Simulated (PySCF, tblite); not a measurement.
# C3H9N: changes of charge, electronic excitations, EPR parameters

What do calculations give for the changes of charge, electronic excitations, EPR parameters of C3H9N (`CCNC`)?

Programs: tblite 0.8.0 and PySCF 2.14.0, with routines of our own; each step states its level. All values are computed. Atoms count from 0.

## 1. The system as given

13 atoms, charge 0, multiplicity 1; geometry from: start built from the parent or by distance geometry.

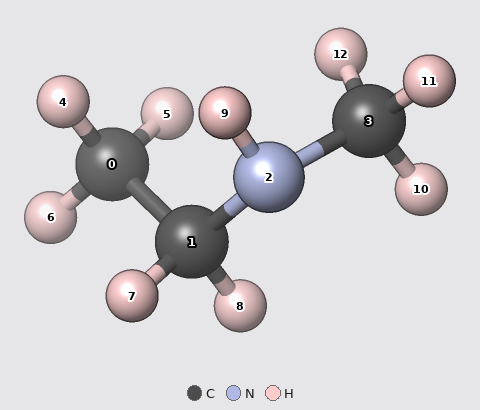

The starting geometry (carbon dark grey, nitrogen light blue, hydrogen pink).

## 2. Optimising the geometry with GFN2-xTB

The job: settings as JSON, then the geometry in Å.

```
{"job": {"kind": "relax", "xc": "GFN2-xTB", "basis": "xTB"}, "charge": 0, "multiplicity": 1}
C      1.450300     0.063300     0.501000
C      0.397500    -0.871600    -0.119900
N     -0.583000    -0.212900    -0.909000
C     -1.569500     0.550100    -0.135200
H      1.917200     0.667300    -0.257400
H      0.969000     0.745500     1.226600
H      2.212500    -0.495400     1.013000
H      0.948200    -1.580400    -0.739300
H     -0.056400    -1.485600     0.688800
H     -0.155300     0.424100    -1.565000
H     -2.079300    -0.120600     0.598100
H     -2.344000     0.944300    -0.774100
H     -1.116000     1.372800     0.436800
```

Run with:

```bash
> OMP_NUM_THREADS=1 python redox_run.py task.json out
```

The driver reads the jobs from task.json and runs them one after another.

What it wrote:

```text
step      E/eV     max force
  0    -378.69831    1.489
  1    -378.76083    0.324
  2    -378.76792    0.252
  3    -378.77756    0.176
  4    -378.78068    0.141
  5    -378.78260    0.129
  6    -378.78355    0.134
  7    -378.78458    0.103
  8    -378.78519    0.061
  9    -378.78552    0.043
 10    -378.78576    0.050
 11    -378.78604    0.056
 12    -378.78630    0.046
 13    -378.78649    0.029
 14    -378.78661    0.033
 15    -378.78674    0.037
 16    -378.78690    0.035
 17    -378.78702    0.025
 18    -378.78708    0.016
 19    -378.78711    0.016
 20    -378.78715    0.018
 21    -378.78719    0.017
 22    -378.78722    0.011
 23    -378.78724    0.009
```

Relaxation path:

```csv
step,energy from step 0 (eV),largest force (eV/Å)
0,0.0000,1.4893
1,-0.0625,0.3237
2,-0.0696,0.2522
3,-0.0793,0.1765
4,-0.0824,0.1406
5,-0.0843,0.1294
6,-0.0852,0.1342
7,-0.0863,0.1033
8,-0.0869,0.0608
9,-0.0872,0.0429
10,-0.0874,0.0496
11,-0.0877,0.0565
12,-0.0880,0.0456
13,-0.0882,0.0291
14,-0.0883,0.0326
15,-0.0884,0.0374
16,-0.0886,0.0351
17,-0.0887,0.0251
18,-0.0888,0.0162
19,-0.0888,0.0164
20,-0.0888,0.0185
21,-0.0889,0.0171
22,-0.0889,0.0114
23,-0.0889,0.0088
```

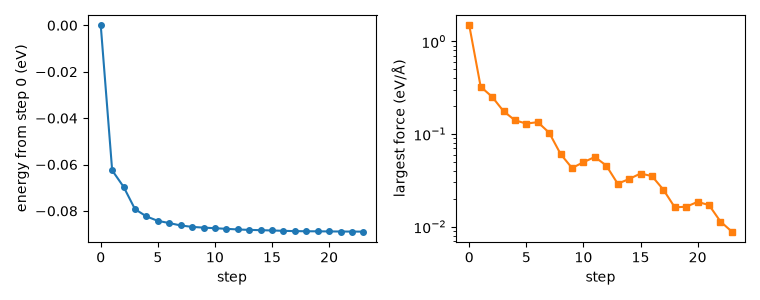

Energy and largest force along the relaxation.

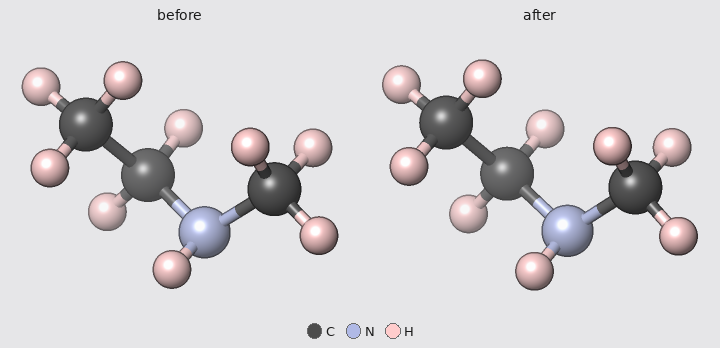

The geometry before (left) and after (right).

Distances of close pairs at the start and the end, largest changes first:

```csv
bond,before (Å),after (Å),change (Å)
C1–N2,1.421,1.450,+0.029
C3–H10,1.117,1.090,-0.026
N2–C3,1.468,1.448,-0.020
C1–H8,1.112,1.094,-0.019
C0–H5,1.106,1.088,-0.018
C0–H4,1.076,1.089,+0.013
C0–H6,1.075,1.087,+0.012
C3–H11,1.079,1.089,+0.011
```

The next job starts from the end point, and lists it.

## 3. Infrared spectrum with GFN2-xTB

The job: settings as JSON, then the geometry in Å.

```
{"job": {"kind": "ir", "xc": "GFN2-xTB", "basis": "xTB"}, "charge": 0, "multiplicity": 1}
C      1.457284     0.071491     0.521359
C      0.421991    -0.864946    -0.112037
N     -0.615617    -0.218816    -0.891327
C     -1.571823     0.545619    -0.117736
H      1.942281     0.673788    -0.245696
H      0.989977     0.738018     1.242823
H      2.218359    -0.510130     1.035249
H      0.934853    -1.562569    -0.781366
H     -0.071636    -1.448311     0.670381
H     -0.190065     0.375774    -1.596804
H     -2.056930    -0.124971     0.592227
H     -2.329406     0.939095    -0.794149
H     -1.138045     1.386929     0.441620
```

What it wrote:

```text
mode    cm-1     km/mol
  1     109.8      1.25
  2     202.4      0.35
  3     235.6      0.73
  4     361.7      6.92
  5     450.5      0.97
  6     784.9     65.66
  7     832.6     45.80
  8     910.3      1.77
  9    1024.8     18.31
 10    1031.5     10.32
 11    1066.9      6.43
 12    1127.3     17.03
 13    1181.1     26.64
 14    1211.8      1.76
 15    1279.4      0.91
 16    1328.4     12.69
 17    1402.4      4.80
 18    1407.8     11.79
 19    1420.9     13.72
 20    1478.3      0.53
 21    1491.7      5.38
 22    1496.9      1.36
 23    1503.5      3.11
 24    1507.8      1.03
 25    2866.2     90.56
 26    2946.7     48.48
 27    2962.1     37.29
 28    3001.7     33.88
 29    3015.1     39.85
 30    3018.9     57.22
 31    3034.5     50.25
 32    3040.8     29.69
 33    3355.5     18.34
ZPE 311.566  H(298)-E 328.875  G(298)-E 238.301 kJ/mol  S 303.79 J/(mol K)
```

The strongest bands and the atoms that carry them (share of the mass-weighted mode):

```csv
cm⁻¹,km/mol,atoms
785,65.7,"H9 43 %, N2 13 %"
833,45.8,"H7 15 %, H9 14 %, H4 13 %, H5 13 %"
2866,90.6,H12 92 %
2947,48.5,H7 82 %
2962,37.3,"H8 83 %, H7 10 %"
3015,39.9,H11 92 %
3019,57.2,H4 90 %
3034,50.2,"H5 74 %, H6 16 %"
```

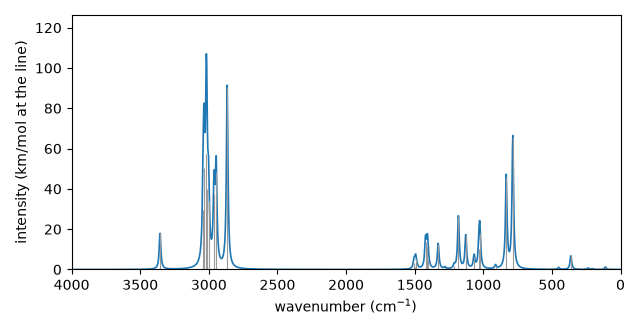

The infrared spectrum from these modes, unscaled. Lines are broadened to a width of 14 cm⁻¹ (Lorentzian).

## 4. Relaxing the molecule at PBE0-D3(BJ)/def2-SVP

The job, as its differences from that of step 3:

```diff
@@ -1,2 +1,2 @@
-{"job": {"kind": "ir", "xc": "GFN2-xTB", "basis": "xTB"}, "charge": 0, "multiplicity": 1}
+{"job": {"xc": "PBE0", "basis": "def2-SVP", "d3": "d3bj", "grid": 1, "kind": "geom"}, "charge": 0, "multiplicity": 1}
 C      1.457284     0.071491     0.521359
```

What it wrote:

```text
step   0  E = -174.14183005  max force = 0.013241
step   1  E = -174.14317184  max force = 0.002836
step   2  E = -174.14321014  max force = 0.000217
step   3  E = -174.14321689  max force = 0.000232
optimisation converged
```

Wall time 12 s (1 thread of Arm Neoverse V1, shared host).

The steps of the relaxation:

```csv
step,energy from step 0 (eV),largest force component (eV/Å)
0,0.0000,0.6809
1,-0.0365,0.1458
2,-0.0376,0.0112
3,-0.0377,0.0119
```

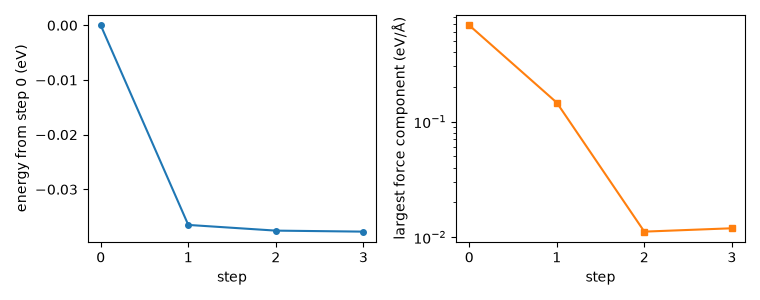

Energy and force, step by step.

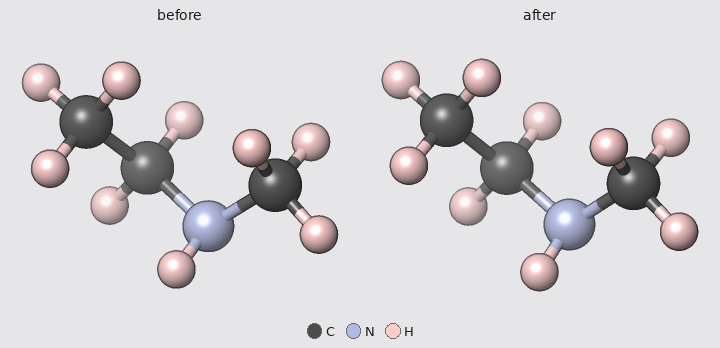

Before and after, at one scale.

Close pairs (by a distance rule), those that changed most:

```csv
bond,before (Å),after (Å),change (Å)
C0–H6,1.087,1.101,+0.014
C0–H4,1.089,1.103,+0.013
C0–H5,1.088,1.101,+0.013
C3–H10,1.090,1.103,+0.013
C3–H12,1.099,1.111,+0.012
C3–H11,1.089,1.101,+0.012
C1–H8,1.094,1.105,+0.011
C1–H7,1.094,1.104,+0.009
```

The end geometry stands in the next job.

```csv
at the end point,value
point group (found at 0.08 Å tolerance),C1
"rotational constants (GHz, main isotopes)","14.859, 4.954, 4.302"
dipole moment (D),0.90
```

## 5. Harmonic vibrations (C3H9N): PBE0-D3(BJ)/def2-SVP

The job: settings as JSON, then the geometry in Å.

```
{"job": {"xc": "PBE0", "basis": "def2-SVP", "d3": "d3bj", "grid": 2, "kind": "hessian"}, "charge": 0, "multiplicity": 1}
C      1.445548     0.048482     0.527775
C      0.421220    -0.869417    -0.135985
N     -0.637788    -0.226862    -0.881749
C     -1.549791     0.579504    -0.110878
H      1.957111     0.675804    -0.220857
H      0.979847     0.720944     1.264790
H      2.216316    -0.535033     1.055144
H      0.944058    -1.562182    -0.817497
H     -0.049460    -1.508386     0.632623
H     -0.250389     0.309596    -1.654152
H     -2.054743    -0.050416     0.640778
H     -2.334525     0.985280    -0.767735
H     -1.098264     1.436205     0.434463
```

What it wrote:

```text
coarse grid: 9904 points
cycle   1  E = -174.0910309729  dE =  1.333e-01  |g| = 3.347e-01  |ddm| = 3.297e+00
cycle   2  E = -174.0878168688  dE =  3.214e-03  |g| = 3.679e-01  |ddm| = 8.264e-01
cycle   3  E = -174.1215052520  dE = -3.369e-02  |g| = 3.768e-02  |ddm| = 4.360e-01
cycle   4  E = -174.1217462247  dE = -2.410e-04  |g| = 1.604e-02  |ddm| = 4.678e-02
cycle   5  E = -174.1218000126  dE = -5.379e-05  |g| = 4.395e-03  |ddm| = 1.763e-02
cycle   6  E = -174.1218043387  dE = -4.326e-06  |g| = 4.796e-04  |ddm| = 4.488e-03
final grid: 92968 points
cycle   7  E = -174.1431775193  dE = -1.854e-05  |g| = 7.369e-03  |ddm| = 1.965e-02
cycle   8  E = -174.1431732471  dE =  4.272e-06  |g| = 8.483e-03  |ddm| = 1.651e-02
cycle   9  E = -174.1431918324  dE = -1.859e-05  |g| = 4.167e-04  |ddm| = 8.995e-03
cycle  10  E = -174.1431918653  dE = -3.297e-08  |g| = 1.510e-04  |ddm| = 4.668e-04
cycle  11  E = -174.1431918701  dE = -4.741e-09  |g| = 2.222e-05  |ddm| = 1.403e-04
cycle  12  E = -174.1431918702  dE = -1.004e-10  |g| = 6.819e-06  |ddm| = 3.163e-05
cycle  13  E = -174.1431918702  dE = -1.307e-11  |g| = 1.333e-06  |ddm| = 7.117e-06
converged SCF energy = -174.1431918702

mode    cm-1
  1     119.9
  2     219.1
  3     245.8
  4     351.1
  5     464.4
  6     715.5
  7     791.5
  8     881.0
  9    1023.5
 10    1049.3
 11    1086.9
 12    1151.9
 13    1223.0
 14    1239.9
 15    1329.3
 16    1363.1
 17    1394.0
 18    1433.9
 19    1451.9
 20    1456.4
 21    1467.6
 22    1481.9
 23    1483.3
 24    1512.3
 25    2968.1
 26    3044.5
 27    3048.7
 28    3080.1
 29    3094.5
 30    3137.4
 31    3141.3
 32    3150.6
 33    3574.3
ZPE 318.064  H(298)-E 335.288  G(298)-E 244.988 kJ/mol  S 302.87 J/(mol K)
```

Wall time 2.4 min (1 thread of Arm Neoverse V1, shared host); peak memory 1.4 GiB.

Zero-point energy 318.06 kJ/mol (xTB gave 311.57).

## 6. Single point (C₃H₉N): wB97X-D3(BJ)/ma-def2-TZVP

Geometry: PBE0-D3(BJ)/def2-SVP.

The job, as its differences from that of step 5:

```diff
@@ -1,2 +1,2 @@
-{"job": {"xc": "PBE0", "basis": "def2-SVP", "d3": "d3bj", "grid": 2, "kind": "hessian"}, "charge": 0, "multiplicity": 1}
+{"job": {"kind": "sp", "xc": "wB97X", "basis": "ma-def2-TZVP", "d3": "d3bj", "grid": 2}, "charge": 0, "multiplicity": 1}
 C      1.445548     0.048482     0.527775
```

What it wrote:

```text
coarse grid: 9904 points
cycle   1  E = -174.6309211799  dE =  3.058e-01  |g| = 2.653e-01  |ddm| = 2.258e+00
cycle   2  E = -174.6436209641  dE = -1.270e-02  |g| = 1.725e-01  |ddm| = 4.070e-01
cycle   3  E = -174.6490175664  dE = -5.397e-03  |g| = 4.259e-02  |ddm| = 1.382e-01
cycle   4  E = -174.6494056785  dE = -3.881e-04  |g| = 1.039e-02  |ddm| = 4.423e-02
cycle   5  E = -174.6494348082  dE = -2.913e-05  |g| = 2.947e-03  |ddm| = 1.408e-02
cycle   6  E = -174.6494378763  dE = -3.068e-06  |g| = 7.682e-04  |ddm| = 4.703e-03
final grid: 92968 points
cycle   7  E = -174.6349757597  dE = -4.009e-05  |g| = 2.759e-03  |ddm| = 3.419e-02
cycle   8  E = -174.6349769498  dE = -1.190e-06  |g| = 1.777e-03  |ddm| = 4.491e-03
cycle   9  E = -174.6349776666  dE = -7.169e-07  |g| = 2.007e-04  |ddm| = 1.208e-03
cycle  10  E = -174.6349776859  dE = -1.929e-08  |g| = 4.936e-05  |ddm| = 4.968e-04
cycle  11  E = -174.6349776873  dE = -1.424e-09  |g| = 2.224e-05  |ddm| = 1.373e-04
converged SCF energy = -174.6349776873
```

Run time: 8.1 s. Hardware: 1 thread of Arm Neoverse V1, shared host; peak memory 0.64 GiB.

## 7. Single point (C3H9N+ (doublet)): wB97X-D3(BJ)/ma-def2-TZVP

Geometry: PBE0-D3(BJ)/def2-SVP, that of another charge or spin state.

The job, as its differences from that of step 6:

```diff
@@ -1,2 +1,2 @@
-{"job": {"kind": "sp", "xc": "wB97X", "basis": "ma-def2-TZVP", "d3": "d3bj", "grid": 2}, "charge": 0, "multiplicity": 1}
+{"job": {"kind": "sp", "xc": "wB97X", "basis": "ma-def2-TZVP", "d3": "d3bj", "grid": 2}, "charge": 1, "multiplicity": 2}
 C      1.445548     0.048482     0.527775
```

What it wrote:

```text
final grid: 92968 points
cycle   1  E = -174.2608671574  dE = -1.867e-02  |g| = 3.670e-01  |ddm| = 4.800e-01
cycle   2  E = -174.2662823612  dE = -5.415e-03  |g| = 3.463e-01  |ddm| = 3.414e-01
cycle   3  E = -174.3151766937  dE = -4.889e-02  |g| = 1.873e-02  |ddm| = 1.784e-01
cycle   4  E = -174.3154987009  dE = -3.220e-04  |g| = 1.132e-02  |ddm| = 2.037e-02
cycle   5  E = -174.3156412132  dE = -1.425e-04  |g| = 3.720e-03  |ddm| = 1.345e-02
cycle   6  E = -174.3156774913  dE = -3.628e-05  |g| = 1.357e-03  |ddm| = 8.397e-03
cycle   7  E = -174.3156809660  dE = -3.475e-06  |g| = 4.610e-04  |ddm| = 2.731e-03
cycle   8  E = -174.3156813348  dE = -3.687e-07  |g| = 1.664e-04  |ddm| = 9.368e-04
cycle   9  E = -174.3156813907  dE = -5.592e-08  |g| = 5.901e-05  |ddm| = 3.313e-04
cycle  10  E = -174.3156814041  dE = -1.347e-08  |g| = 2.350e-05  |ddm| = 1.747e-04
cycle  11  E = -174.3156814063  dE = -2.180e-09  |g| = 9.985e-06  |ddm| = 6.662e-05
converged SCF energy = -174.3156814063
```

It took 18 s on 1 thread of Arm Neoverse V1, shared host; peak memory 0.77 GiB.

(Continued in part 2 of 3.)
